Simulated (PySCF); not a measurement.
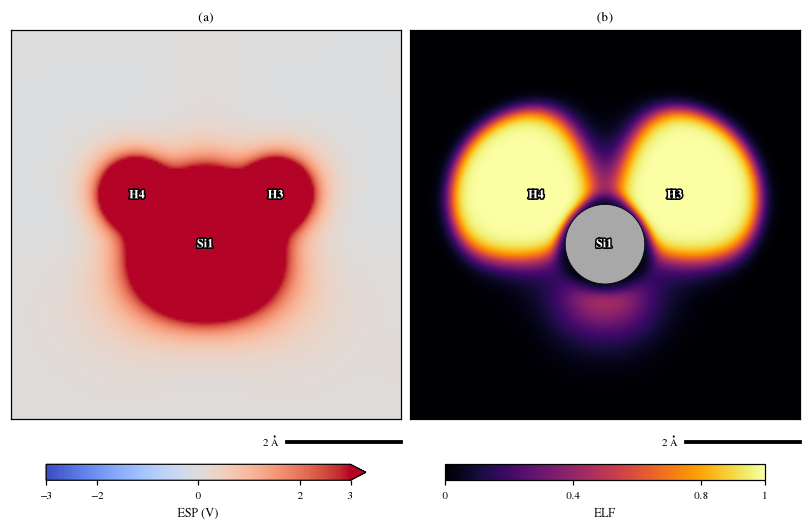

SiH4 (silane). (a) electrostatic potential; (b) ELF on the plane of atoms H3, Si1 and H4. Grey discs cover the atomic cores in the ELF map.

Geometry: PBE0-D3(BJ)/def2-SVP.

Method: DFT single point, gas phase, functional wB97X in PySCF.

| atom | x (Å) | y (Å) | z (Å) |
| --- | --- | --- | --- |
| Si | 0.0034 | 0.0011 | -0.0069 |
| H | -0.1844 | 1.2294 | -0.8345 |
| H | -0.7302 | 0.1547 | 1.2842 |
| H | 1.4575 | -0.1970 | 0.2672 |
| H | -0.5299 | -1.1824 | -0.7444 |

Interpret the plot.

Answer.
- The plane passes through Si and H nuclei.
- Si–H (1.49 Å): the ELF climbs to about 1 towards the hydrogen, as it does in any bond to H.
- The potential has no marked negative region in this plane.

Run time: the PySCF run behind this (5 atoms in its input) took 1.2 s on one thread of Arm Neoverse V1, with a peak memory of 0.44 GiB. The host was shared, so the time is rough.
